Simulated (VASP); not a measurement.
# A VASP study of CaSb2 (rev-vdW-DF2): structure first, properties next, part 3 of 6

How well does rev-vdW-DF2 reproduce what experiment finds for CaSb2? The cell is relaxed first, and properties follow on it. The start is a computed cell from the Materials Project.

VASP 6.6.1, plane waves and PAW; the level of theory is named at each step.

So far. Step 3 (Second relaxation): It ends with a largest force of 0.009 eV/Å and a pressure of -0.02 GPa. The volume moved by under 0.01 %: the run met its threshold at the first step. Step 4 (Single point with fields (rev-vdW-DF2)): In this run the pressure is -0.02 GPa, small enough to go on.

## (5) Bands along the symmetry lines (rev-vdW-DF2)

Level of this step: rev-vdW-DF2; plane waves and PAW (Ca_sv, Sb) (VASP).

Levels along the symmetry lines show where the bands peak and cross; KPOINTS_OPT computes them in the converged potential.

The input, INCAR:

```
SYSTEM = CaSb2
PREC = Accurate
ENCUT = 400
EDIFF = 1E-06
NELM = 100
ISMEAR = 0
SIGMA = 0.05
LREAL = .FALSE.
ALGO = Normal
GGA = MK
AGGAC = 0
LUSE_VDW = .TRUE.
PARAM1 = 0.1234
PARAM2 = 0.711357
ZAB_VDW = -1.8867
LASPH = .TRUE.
NBANDS = 36
LORBIT = 11
LWAVE = .FALSE.
LCHARG = .FALSE.
KPAR = 4
```

The input, POSCAR:

```
CaSb2
1.0
    4.6133572544      0.0000000000     -0.0372027754
    0.0000000000      4.3505645166      0.0000000000
   -2.0632943175      0.0000000000      8.4712072377
Ca Sb
2 4
Direct
    0.4132581251      0.2500000000      0.2961817888
    0.5867418749      0.7500000000      0.7038182112
    0.7904648629      0.2500000000      0.0189481984
    0.2095351371      0.7500000000      0.9810518016
    0.0497974111      0.2500000000      0.6232891444
    0.9502025889      0.7500000000      0.3767108556
```

The input, KPOINTS:

```
Automatic mesh
0
Gamma
5 5 3
0 0 0
```

The input, KPOINTS_OPT:

```
Line mode
16
Line-mode
Reciprocal
  0.00000000   0.00000000   0.00000000 GAMMA
  0.00000000   0.00000000   0.50000000 Y

  0.00000000   0.00000000   0.50000000 Y
 -0.46299122   0.00000000   0.71391175 H

 -0.46299122   0.00000000   0.71391175 H
 -0.50000000   0.00000000   0.50000000 C

 -0.50000000   0.00000000   0.50000000 C
 -0.50000000   0.50000000   0.50000000 E

 -0.50000000   0.50000000   0.50000000 E
 -0.53700878   0.50000000   0.28608825 M1

 -0.53700878   0.50000000   0.28608825 M1
 -0.50000000   0.50000000   0.00000000 A

 -0.50000000   0.50000000   0.00000000 A
 -0.50000000   0.00000000   0.00000000 X

 -0.50000000   0.00000000   0.00000000 X
 -0.53700878   0.00000000   0.28608825 H1

 -0.46299122   0.50000000   0.71391175 M
  0.00000000   0.50000000   0.50000000 D

  0.00000000   0.50000000   0.50000000 D
  0.00000000   0.50000000   0.00000000 Z

  0.00000000   0.00000000   0.50000000 Y
  0.00000000   0.50000000   0.50000000 D
```

PAW data sets: Ca_sv and Sb (PBE family, release 64).

Launch:

```bash
$ mpirun -np 4 vasp_std
```

The program printed:

```text
[... set-up lines as in an earlier step ...]
 entering main loop
       N       E                     dE             d eps       ncg     rms          rms(c)
DAV:   1     0.257907894880E+03    0.25791E+03   -0.14347E+04  1760   0.787E+02
DAV:   2     0.457034484979E+01   -0.25334E+03   -0.24604E+03  2012   0.232E+02
DAV:   3    -0.123033602996E+02   -0.16874E+02   -0.16631E+02  2528   0.500E+01
DAV:   4    -0.134746624407E+02   -0.11713E+01   -0.11579E+01  2704   0.106E+01
DAV:   5    -0.135232381474E+02   -0.48576E-01   -0.48558E-01  2320   0.186E+00    0.620E+00
DAV:   6    -0.133884274094E+02    0.13481E+00   -0.17386E-01  2328   0.215E+00    0.385E+00
DAV:   7    -0.133721150543E+02    0.16312E-01   -0.17680E-01  2204   0.211E+00    0.409E-01
DAV:   8    -0.133690494171E+02    0.30656E-02   -0.20312E-02  2220   0.745E-01    0.175E-01
DAV:   9    -0.133692398539E+02   -0.19044E-03   -0.24867E-03  2688   0.196E-01    0.739E-02
DAV:  10    -0.133693011907E+02   -0.61337E-04   -0.29867E-04  2356   0.853E-02    0.223E-02
DAV:  11    -0.133693263126E+02   -0.25122E-04   -0.37062E-05  2168   0.284E-02    0.675E-03
DAV:  12    -0.133693275335E+02   -0.12209E-05   -0.59109E-06  2240   0.909E-03    0.388E-03
DAV:  13    -0.133693275073E+02    0.26218E-07   -0.42557E-07  1152   0.373E-03
   1 F= -.13369328E+02 E0= -.13368622E+02  d E =-.141186E-02
 Start KPOINTS_OPT (optional k-point list driver)
k-point batch [1-24\176]
       N       E                     dE             ncg
DAV:   1    -0.188151441772E+03   -0.39342E+04     1728
DAV:   2    -0.640321839855E+04   -0.62151E+04     1972
DAV:   3    -0.679957418900E+04   -0.39636E+03     2620
DAV:   4    -0.682845187736E+04   -0.28878E+02     2708
DAV:   5    -0.682992797851E+04   -0.14761E+01     2316
DAV:   6    -0.682995311402E+04   -0.25136E-01     2536
DAV:   7    -0.682995361946E+04   -0.50544E-03     2356
DAV:   8    -0.682995363091E+04   -0.11453E-04     2324
DAV:   9    -0.682995363119E+04   -0.28004E-06     1504
[...]
k-point batch [169-176\176]
       N       E                     dE             ncg
DAV:   1     0.931829782371E+04   -0.60239E+04      576
DAV:   2     0.728611133135E+04   -0.20322E+04      656
DAV:   3     0.715562416314E+04   -0.13049E+03      856
DAV:   4     0.714631723752E+04   -0.93069E+01      912
DAV:   5     0.714590901175E+04   -0.40823E+00      808
DAV:   6     0.714590435699E+04   -0.46548E-02      888
DAV:   7     0.714590427180E+04   -0.85193E-04      848
DAV:   8     0.714590426992E+04   -0.18791E-05      760
DAV:   9     0.714590426986E+04   -0.52425E-07      464
```

Run time: 80 s. Hardware: 4 MPI ranks of Intel Xeon 6975P-C (Granite Rapids), shared host; peak memory 2.1 GiB; 5.3 min of CPU time.

OUTCAR, selected parts (step 5):

```text
   k-points           NKPTS =     24   k-points in BZ     NKDIM =     24   number of bands    NBANDS=     36

   NELECT =      40.0000    total number of electrons

 E-fermi :   6.4459

 k-point     1 :       0.0000    0.0000    0.0000
  band No.  band energies     occupation
    ...
     15       3.4368      2.00000
     16       4.1551      2.00000
     17       4.1602      2.00000
     18       4.2101      2.00000
     19       5.7744      2.00000
     20       6.7374      0.00000
     21       6.9559      0.00000
     22       7.2819      0.00000
     23       7.7445      0.00000
     24       7.8679      0.00000
    ...

Total vdW correction in eV:      7.5960931

  Total       -0.0113794     -0.0500018     -0.0028911      0.0000000      0.0000000      0.0042037
  in kB       -0.1074429     -0.4721086     -0.0272971      0.0000000      0.0000000      0.0396906
  external PRESSURE =      -0.2022828 kB  Pullay stress =       0.0000000 kB

 POSITION                                       TOTAL-FORCE (eV/Angst)
 -----------------------------------------------------------------------------------
      1.29540      1.08764      2.49364         0.005442      0.000000      0.007179
      1.25467      3.26292      5.94036        -0.005442     -0.000000     -0.007179
      3.60760      1.08764      0.13111         0.002323     -0.000000      0.004037
     -1.05754      3.26292      8.30290        -0.002323      0.000000     -0.004037
     -1.05630      1.08764      5.27816        -0.004921     -0.000000      0.004641
      3.60636      3.26292      3.15585         0.004921     -0.000000     -0.004641
 -----------------------------------------------------------------------------------
    total drift:                                0.000000     -0.000000      0.000000

  FREE ENERGIE OF THE ION-ELECTRON SYSTEM (eV)
  ---------------------------------------------------
  free  energy   TOTEN  =       -13.3693275073 eV

  energy  without entropy=      -13.3679156518  energy(sigma->0) =      -13.36862158

Total vdW correction in eV:      7.5960859

[... 9 parts as in an earlier step ...]

[... 7 further parts left out ...]
```

Spin-orbit coupling is off here; with elements this heavy it splits and shifts levels by tenths of an eV or more.

Numbers from this step:

* SCF cycles: 13
* bands: 36
* pressure: -0.02023 GPa

The electronic bands at the labelled points (eV, zero at the Fermi level; # counts the bands kept):

```tsv
point	#7	#8	#9	#10	#11	#12	#13	#14
Γ	-2.29	-2.24	-0.67	0.29	0.51	0.84	1.30	1.42
Y	-2.22	-1.13	-0.82	0.21	0.66	0.74	1.24	1.84
H	-1.71	-1.30	-1.07	-0.09	0.00	0.37	0.55	0.93
C	-1.79	-1.64	-1.11	-0.11	0.09	0.40	0.64	0.82
E	-2.91	-2.91	-1.85	-1.85	1.40	1.40	2.44	2.44
M1	-2.91	-2.91	-1.70	-1.70	1.10	1.10	2.79	2.79
A	-2.77	-2.77	-1.54	-1.54	1.17	1.17	2.10	2.10
X	-2.05	-1.39	-0.73	-0.57	-0.48	0.70	0.73	0.87
H1	-1.71	-1.30	-1.07	-0.09	0.00	0.37	0.55	0.93
jump to M	-2.91	-2.91	-1.70	-1.70	1.10	1.10	2.79	2.79
D	-1.75	-1.75	-1.44	-1.44	-0.21	-0.21	1.90	1.90
Z	-1.31	-1.31	-0.78	-0.78	-0.14	-0.14	0.21	0.21
jump to Y	-2.22	-1.13	-0.82	0.21	0.66	0.74	1.24	1.84
D	-1.75	-1.75	-1.44	-1.44	-0.21	-0.21	1.90	1.90
```

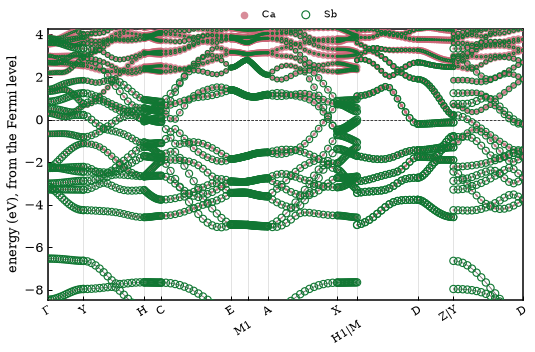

Electronic bands along the path; dots are coloured as in the legend, and their area grows with the weight.

There is no gap at this level.

## (6) Total and projected DOS (rev-vdW-DF2)

Here the states are counted by energy and projected on the atoms. The mesh is finer than in the run before.

INCAR: that of step 5 with these lines changed.

```diff
@@ -5,3 +5,3 @@
 NELM = 100
-ISMEAR = 0
+ISMEAR = -5
 SIGMA = 0.05
@@ -21 +21,2 @@
 KPAR = 4
+NEDOS = 2001
```

POSCAR is that of step 5.

The input, KPOINTS:

```
Automatic mesh
0
Gamma
8 8 4
0 0 0
```

Launch:

```bash
$ mpirun -np 4 vasp_std
```

The program printed:

```text
[... set-up lines as in an earlier step ...]
 entering main loop
       N       E                     dE             d eps       ncg     rms          rms(c)
DAV:   1     0.258554999209E+03    0.25855E+03   -0.14301E+04  6560   0.786E+02
DAV:   2     0.438902136727E+01   -0.25417E+03   -0.24684E+03  7532   0.232E+02
DAV:   3    -0.123187072496E+02   -0.16708E+02   -0.16472E+02  9820   0.498E+01
DAV:   4    -0.134615348687E+02   -0.11428E+01   -0.11302E+01  9940   0.105E+01
DAV:   5    -0.135111067697E+02   -0.49572E-01   -0.49544E-01  8812   0.194E+00    0.622E+00
DAV:   6    -0.133734523815E+02    0.13765E+00   -0.18440E-01  8620   0.221E+00    0.386E+00
DAV:   7    -0.133635773100E+02    0.98751E-02   -0.18436E-01  8408   0.212E+00    0.451E-01
DAV:   8    -0.133563597987E+02    0.72175E-02   -0.26221E-02  8212   0.812E-01    0.196E-01
DAV:   9    -0.133570361528E+02   -0.67635E-03   -0.28920E-03  9264   0.222E-01    0.675E-02
DAV:  10    -0.133570089805E+02    0.27172E-04   -0.22332E-04  9492   0.596E-02    0.360E-02
DAV:  11    -0.133569908387E+02    0.18142E-04   -0.67196E-05  7628   0.378E-02    0.125E-02
DAV:  12    -0.133569889048E+02    0.19339E-05   -0.30099E-06  8144   0.771E-03    0.623E-03
DAV:  13    -0.133570130950E+02   -0.24190E-04   -0.11656E-06  5364   0.455E-03    0.168E-03
DAV:  14    -0.133570068254E+02    0.62696E-05   -0.24972E-07  3968   0.243E-03    0.570E-04
DAV:  15    -0.133570048526E+02    0.19728E-05   -0.42110E-08  3792   0.895E-04    0.259E-04
DAV:  16    -0.133570043150E+02    0.53757E-06   -0.92671E-09  3708   0.456E-04
   1 F= -.13357004E+02 E0= -.13357004E+02  d E =0.000000E+00
 -----------------------------------------------------------------------------
|                                                                             |
|           W    W    AA    RRRRR   N    N  II  N    N   GGGG   !!!           |
|           W    W   A  A   R    R  NN   N  II  NN   N  G    G  !!!           |
|           W    W  A    A  R    R  N N  N  II  N N  N  G       !!!           |
|           W WW W  AAAAAA  RRRRR   N  N N  II  N  N N  G  GGG   !            |
|           WW  WW  A    A  R   R   N   NN  II  N   NN  G    G                |
|           W    W  A    A  R    R  N    N  II  N    N   GGGG   !!!           |
|                                                                             |
|     Tetrahedron method does not include variations of the Fermi             |
|     occupations, so forces and stress will be inaccurate. We suggest        |
|     using a different smearing scheme ISMEAR = 1 or 2 for metals in         |
|     relaxations.                                                            |
|                                                                             |
 -----------------------------------------------------------------------------
```

Wall time 77 s (4 MPI ranks); peak memory 2.8 GiB.

OUTCAR, selected parts (step 6):

```text
   k-points           NKPTS =     90   k-points in BZ     NKDIM =     90   number of bands    NBANDS=     36

   NELECT =      40.0000    total number of electrons

 E-fermi :   6.4368

 k-point     1 :       0.0000    0.0000    0.0000
  band No.  band energies     occupation
    ...
     15       3.4241      2.00000
     16       4.1586      2.00000
     17       4.1729      2.00000
     18       4.2125      2.00000
     19       5.7739      2.00000
     20       6.7391     -0.12415
     21       6.9679      0.00000
     22       7.2853      0.00000
     23       7.7322      0.00000
     24       7.8741      0.00000
    ...

Total vdW correction in eV:      7.5953457

  Total       -0.0179216     -0.3576922      0.2208076      0.0000000      0.0000000     -0.0352464
  in kB       -0.1692124     -3.3772705      2.0848294      0.0000000      0.0000000     -0.3327905
  external PRESSURE =      -0.4872178 kB  Pullay stress =       0.0000000 kB

 POSITION                                       TOTAL-FORCE (eV/Angst)
 -----------------------------------------------------------------------------------
      1.29540      1.08764      2.49364         0.002138     -0.000000      0.016829
      1.25467      3.26292      5.94036        -0.002138      0.000000     -0.016829
      3.60760      1.08764      0.13111        -0.057311     -0.000000     -0.053458
     -1.05754      3.26292      8.30290         0.057311      0.000000      0.053458
     -1.05630      1.08764      5.27816        -0.005570     -0.000000     -0.016559
      3.60636      3.26292      3.15585         0.005570     -0.000000      0.016559
 -----------------------------------------------------------------------------------
    total drift:                                0.000000     -0.000000      0.000000

  FREE ENERGIE OF THE ION-ELECTRON SYSTEM (eV)
  ---------------------------------------------------
  free  energy   TOTEN  =       -13.3570043150 eV

  energy  without entropy=      -13.3570043150  energy(sigma->0) =      -13.35700432

Total vdW correction in eV:      7.5953451

[... 7 parts as in an earlier step ...]

[... 9 further parts left out ...]
```

With tetrahedra the forces and stress of a metal are not exact derivatives of the energy.

Numbers from this step:

| Property | Result |
| --- | --- |
| SCF cycles | 16 |
| irreducible k-points | 90 |
| free energy (TOTEN) | -13.36 eV |
| Fermi energy | 6.437 eV |
| pressure | -0.04872 GPa |
| DOS at the Fermi level | 1.315 states/eV/cell |

The density of states has structure finer than the step of the table below, so its rows give means over 1 eV, whole bins alone (the curve runs from -12.0 to 2.35 eV). Peaks (eV: height): total -4.3: 3.79, -2.8: 5.29, -1.5: 4.84, 1.3: 5.11; Sb p -2.8: 1.60, -2.0: 1.38, -1.5: 1.46, 1.3: 1.26; Ca d 1.3: 0.598; Sb s -10.7: 1.34, -8.9: 1.92, -8.4: 1.59, -7.7: 1.36; Ca s -4.4: 0.0816, 1.3: 0.0495.

States under -12.0 eV and over 2.3 eV are left out. The density of states by energy, zero at the Fermi level; means over each step; values in states/eV/cell:

```tsv
energy (eV)	total	Sb p	Ca d	Sb s	Ca s	Ca p
-11	1.76	0.0253	0.00174	0.885	0.00567	0.0112
-10	2.05	0.0445	0.00584	1.08	0.00274	0.0114
-9	1.95	0.0409	0.00791	1.09	0.00142	0.00758
-8	1.81	0.0402	0.00780	1.05	0.00317	0.00590
-7	0.304	0.00726	0.00119	0.191	1.5e-4	4.1e-4
-6	0	0	0	0	0	0
-5	0.754	0.218	0.00742	0.0108	0.00845	0.00381
-4	3.24	0.900	0.0345	0.0825	0.0479	0.0272
-3	4.11	1.23	0.0833	0.100	0.0259	0.0498
-2	4.12	1.24	0.171	0.121	0.0153	0.0409
-1	3.08	0.929	0.211	0.0830	0.00747	0.0175
0	1.83	0.518	0.154	0.0786	0.00853	0.00904
1	4.01	1.03	0.450	0.145	0.0324	0.0239
```

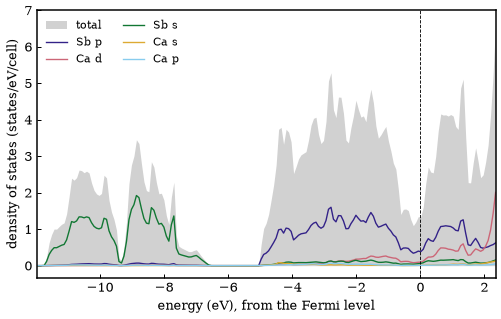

Density of states against energy.

Force by atom:

```tsv
atom	x (eV/Å)	y (eV/Å)	z (eV/Å)	size
Ca1	0.0021	0.0000	0.0168	0.0170
Ca2	-0.0021	0.0000	-0.0168	0.0170
Sb3	-0.0573	0.0000	-0.0535	0.0784
Sb4	0.0573	0.0000	0.0535	0.0784
Sb5	-0.0056	0.0000	-0.0166	0.0175
Sb6	0.0056	0.0000	0.0166	0.0175
```

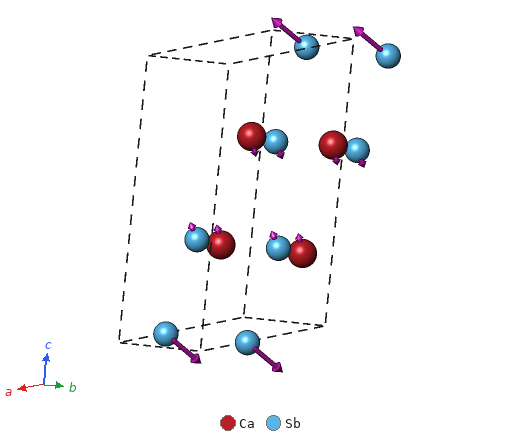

Force as arrows, the longest 0.0784 eV/Å. 1×2×1 cells are drawn.

The finer mesh and the other smearing move the Fermi level by -0.01 eV from the 5×5×3 run, a small shift, which tests the Fermi level alone. Of the states within 0.3 eV of the Fermi level, the largest shares in the PAW spheres are Sb p 29 % and Ca d 8 %. The rest lies in smaller channels or between the spheres.

(Part 3 of 6 ends here.)

[Lines on the potential files, build, host, timing and source positions are cut from VASP's logs without a mark.]

[Logs are printed without paths, hosts, clocks, repeated set-up lines and the standing remarks that a program may print on its own settings, such as how far it seeks lower states.]

[Hosts, paths, dates, database ids (printed as entryN), source tags and the programs' standing remarks are cut or masked in the printed files.]

[A measured line is paired with the nearest computed mode of its activity, which favours agreement.]

[In band tables of VASP the shares of atoms and orbitals are scaled to a sum of 1 inside the atoms' spheres.]
